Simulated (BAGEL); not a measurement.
**C2H3O (acetyl radical): levels of theory compared**

Aim: a comparison of 4 runs (UHF/STO-3G, UHF/3-21G, UHF/6-31G, UHF/def2-SVP) of C2H3O (acetyl radical). 

The calculation is run with BAGEL 1.2.2.

## (1) The structure to begin with

C2H3O has 6 atoms, charge 0, and is taken as a doublet. SMILES: `C[C]=O`. The coordinates come from a PBE0-D4/def2-TZVP relaxation.

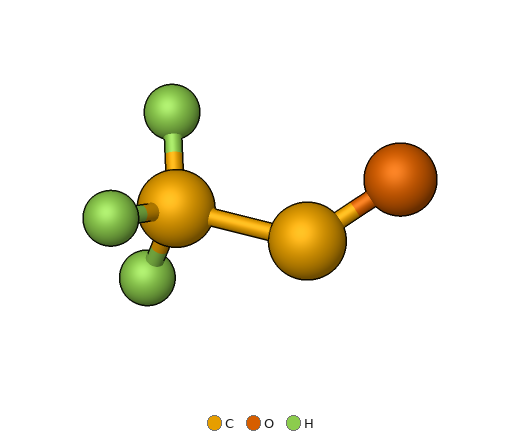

The structure, seen from a chosen angle (carbon amber, oxygen orange, hydrogen green).

## (2) A single-point energy at UHF/STO-3G (density fitting with qzvpp-jkfit) (run 1)

The input, calc.json:

```json
{ "bagel": [

{
  "title": "molecule",
  "basis": "sto-3g",
  "df_basis": "qzvpp-jkfit",
  "geometry": [
    { "atom": "C", "xyz": [    -0.28459275,     0.68200216,    -0.46525057 ] },
    { "atom": "C", "xyz": [    -0.18009090,    -1.77218516,     0.93900491 ] },
    { "atom": "O", "xyz": [     1.53407967,    -2.72082767,     1.98591318 ] },
    { "atom": "H", "xyz": [    -1.75687838,     1.85911256,     0.37208707 ] },
    { "atom": "H", "xyz": [     1.53842604,     1.65483317,    -0.42027509 ] },
    { "atom": "H", "xyz": [    -0.85075470,     0.29687597,    -2.41147951 ] }
  ]
},

{ "title": "uhf", "nopen": 1 },

{ "title": "print", "file": "orbitals.molden", "orbitals": true }

]}
```

Command:

```console
BAGEL_NUM_THREADS=1 BAGEL calc.json > calc.out
```

Log:

```text
* using 1 threads per process

  ===============================================================
  ===============================================================

  *** Geometry ***

  { "atom" : "C", "xyz" : [     -0.284593,      0.682002,     -0.465251 ] },
  { "atom" : "C", "xyz" : [     -0.180091,     -1.772185,      0.939005 ] },
  { "atom" : "O", "xyz" : [      1.534080,     -2.720828,      1.985913 ] },
  { "atom" : "H", "xyz" : [     -1.756878,      1.859113,      0.372087 ] },
  { "atom" : "H", "xyz" : [      1.538426,      1.654833,     -0.420275 ] },
  { "atom" : "H", "xyz" : [     -0.850755,      0.296876,     -2.411480 ] },

  Number of auxiliary basis functions:      281

  Since a DF basis is specified, we compute 2- and 3-index integrals:
    o Being stored without compression. Storage requirement is 0.001 GB

  Number of basis functions:       18
  Number of electrons      :       23

    * METHOD: MOLECULE                             0.05

  *** Open-shell HF ***

  === Nuclear Repulsion ===
    63.2558227544

      * DIIS with orbital gradients will be used.

  === UHF iteration (sto-3g) ===
      0       -150.24214624          0.05591331           0.01
      1       -150.28855210          0.04223080           0.01
      2       -150.30876708          0.02801751           0.01
      3       -150.32365378          0.00192040           0.01
      4       -150.32408497          0.00081853           0.01
      5       -150.32420444          0.00058666           0.01
      6       -150.32435268          0.00043598           0.01
      7       -150.32456825          0.00026584           0.00
      8       -150.32484615          0.00012700           0.01
      9       -150.32490753          0.00011198           0.01
[... 13 lines of this table left out ...]
     23       -150.32545939          0.00000005           0.01
     24       -150.32545939          0.00000002           0.01
     25       -150.32545939          0.00000001           0.01
     26       -150.32545939          0.00000001           0.01
    * SCF iteration converged.

    * S^2 (UHF) is 0.8480

    * Permanent dipole moment:
           (    0.279537,    -0.490065,     0.359604) a.u.

    * METHOD: UHF                                  0.19

    * METHOD: PRINT                                0.00

  ===============================================================
```

It took 0.37 s on 1 thread of Arm Neoverse V1, shared host; peak memory 0.08 GiB.

## (3) The energy at UHF/3-21G (density fitting with qzvpp-jkfit) (run 2)

The input, job.json:

```json
{ "bagel" : [

{
  "title" : "molecule",
  "basis" : "3-21g",
  "df_basis" : "qzvpp-jkfit",
  "angstrom" : true,
  "geometry" : [
    { "atom" : "C", "xyz" : [   -0.150600,    0.360900,   -0.246200 ] },
    { "atom" : "C", "xyz" : [   -0.095300,   -0.937800,    0.496900 ] },
    { "atom" : "O", "xyz" : [    0.811800,   -1.439800,    1.050900 ] },
    { "atom" : "H", "xyz" : [   -0.929700,    0.983800,    0.196900 ] },
    { "atom" : "H", "xyz" : [    0.814100,    0.875700,   -0.222400 ] },
    { "atom" : "H", "xyz" : [   -0.450200,    0.157100,   -1.276100 ] }
  ]
},
{ "title" : "uhf", "nopen" : 1 },
{ "title" : "print", "file" : "orbitals.molden", "orbitals" : true }

]}
```

Command:

```console
BAGEL_NUM_THREADS=1 BAGEL job.json > job.out
```

Log:

```text
* using 1 threads per process

  ===============================================================
  ===============================================================

  *** Geometry ***

  { "atom" : "C", "xyz" : [     -0.284593,      0.682002,     -0.465251 ] },
  { "atom" : "C", "xyz" : [     -0.180091,     -1.772185,      0.939005 ] },
  { "atom" : "O", "xyz" : [      1.534080,     -2.720828,      1.985913 ] },
  { "atom" : "H", "xyz" : [     -1.756878,      1.859113,      0.372087 ] },
  { "atom" : "H", "xyz" : [      1.538426,      1.654833,     -0.420275 ] },
  { "atom" : "H", "xyz" : [     -0.850755,      0.296876,     -2.411480 ] },

  Number of auxiliary basis functions:      281

  Since a DF basis is specified, we compute 2- and 3-index integrals:
    o Being stored without compression. Storage requirement is 0.002 GB

  Number of basis functions:       33
  Number of electrons      :       23

    * METHOD: MOLECULE                             0.05

  *** Open-shell HF ***

  === Nuclear Repulsion ===
    63.2558227015

      * DIIS with orbital gradients will be used.

  === UHF iteration (3-21g) ===
      0       -151.32154062          0.06805924           0.01
      1       -151.37782478          0.05651994           0.01
      2       -151.39885539          0.04606438           0.01
      3       -151.43655882          0.00214559           0.01
      4       -151.43709635          0.00095443           0.01
      5       -151.43722630          0.00040832           0.01
      6       -151.43728935          0.00022749           0.01
      7       -151.43733153          0.00015169           0.01
      8       -151.43737430          0.00009948           0.01
      9       -151.43741808          0.00004031           0.01
     10       -151.43742281          0.00001919           0.01
     11       -151.43742859          0.00001570           0.01
     12       -151.43743161          0.00001154           0.01
     13       -151.43743560          0.00000606           0.01
     14       -151.43743603          0.00000479           0.01
     15       -151.43743632          0.00000191           0.01
     16       -151.43743632          0.00000054           0.01
     17       -151.43743632          0.00000025           0.01
     18       -151.43743632          0.00000011           0.01
     19       -151.43743632          0.00000003           0.01
     20       -151.43743632          0.00000002           0.01
     21       -151.43743632          0.00000001           0.01
     22       -151.43743632          0.00000001           0.01
    * SCF iteration converged.

    * S^2 (UHF) is 0.7670

    * Permanent dipole moment:
           (    0.476058,    -0.836245,     0.613575) a.u.

    * METHOD: UHF                                  0.29

    * METHOD: PRINT                                0.00

  ===============================================================
```

Wall time 0.47 s (1 thread of Arm Neoverse V1, shared host); peak memory 0.08 GiB.

Run 3 isn't shown in full; the table further down has it.

## (4) The energy at UHF/def2-SVP (density fitting with qzvpp-jkfit) (run 4)

Edit calc.json of step 2 so:

```diff
@@ -4,3 +4,3 @@
   "title": "molecule",
-  "basis": "sto-3g",
+  "basis": "svp",
   "df_basis": "qzvpp-jkfit",
@@ -16,5 +16,12 @@
 
-{ "title": "uhf", "nopen": 1 },
+{
+  "title": "uhf",
+  "nopen": 1
+},
 
-{ "title": "print", "file": "orbitals.molden", "orbitals": true }
+{
+  "title": "print",
+  "file": "orbitals.molden",
+  "orbitals": true
+}
```

Command:

```console
BAGEL_NUM_THREADS=1 BAGEL calc.json > calc.out
```

Log:

```text
* using 1 threads per process

  ===============================================================
  ===============================================================

  *** Geometry ***

  { "atom" : "C", "xyz" : [     -0.284593,      0.682002,     -0.465251 ] },
  { "atom" : "C", "xyz" : [     -0.180091,     -1.772185,      0.939005 ] },
  { "atom" : "O", "xyz" : [      1.534080,     -2.720828,      1.985913 ] },
  { "atom" : "H", "xyz" : [     -1.756878,      1.859113,      0.372087 ] },
  { "atom" : "H", "xyz" : [      1.538426,      1.654833,     -0.420275 ] },
  { "atom" : "H", "xyz" : [     -0.850755,      0.296876,     -2.411480 ] },

  Number of auxiliary basis functions:      281

  Since a DF basis is specified, we compute 2- and 3-index integrals:
    o Being stored without compression. Storage requirement is 0.007 GB

  Number of basis functions:       57
  Number of electrons      :       23

    * METHOD: MOLECULE                             0.07

  *** Open-shell HF ***

  === Nuclear Repulsion ===
    63.2558227544

      * DIIS with orbital gradients will be used.

  === UHF iteration (svp) ===
      0       -152.02813169          0.04368477           0.02
      1       -152.11363279          0.03370536           0.02
      2       -152.13967231          0.02671264           0.02
      3       -152.18044928          0.00181282           0.02
      4       -152.18108538          0.00076129           0.02
      5       -152.18122730          0.00025594           0.02
      6       -152.18127249          0.00011682           0.02
      7       -152.18129305          0.00006042           0.02
      8       -152.18130388          0.00004250           0.02
      9       -152.18131701          0.00002195           0.02
     10       -152.18132369          0.00001018           0.02
     11       -152.18132517          0.00000538           0.02
     12       -152.18132616          0.00000387           0.02
     13       -152.18132665          0.00000259           0.02
     14       -152.18132708          0.00000170           0.02
     15       -152.18132721          0.00000130           0.02
     16       -152.18132726          0.00000101           0.02
     17       -152.18132726          0.00000069           0.02
     18       -152.18132727          0.00000037           0.02
     19       -152.18132727          0.00000016           0.02
     20       -152.18132727          0.00000007           0.02
     21       -152.18132727          0.00000003           0.02
     22       -152.18132727          0.00000001           0.02
    * SCF iteration converged.

    * S^2 (UHF) is 0.7623

    * Permanent dipole moment:
           (    0.475295,    -0.836588,     0.613017) a.u.

    * METHOD: UHF                                  0.59

    * METHOD: PRINT                                0.01

  ===============================================================
```

It took 0.83 s on 1 thread of Arm Neoverse V1, shared host; peak memory 0.08 GiB.

## (5) The series

```
run                                            level  energy (Eh)  dipole moment (D)   ⟨S²⟩  wall time
  1    UHF/STO-3G (density fitting with qzvpp-jkfit)  -150.325459               1.70  0.848     0.37 s
  2     UHF/3-21G (density fitting with qzvpp-jkfit)  -151.437436               2.90  0.767     0.47 s
  3     UHF/6-31G (density fitting with qzvpp-jkfit)  -152.222015               3.25  0.769     0.51 s
  4  UHF/def2-SVP (density fitting with qzvpp-jkfit)  -152.181327               2.90  0.762     0.83 s
```

## (6) What came out

| quantity | value |
| --- | --- |
| run 4: total energy | -152.18133 Eh |
| run 4: dipole moment | 2.90 D |
| run 4: ⟨S²⟩ | 0.762 |

In words: The dipole moment (its size) runs from 1.70 D (UHF/STO-3G) to 3.25 D (UHF/6-31G). In run 1 the basis is minimal, so the values are rough. All runs together took 2.2 s, the longest 0.83 s.
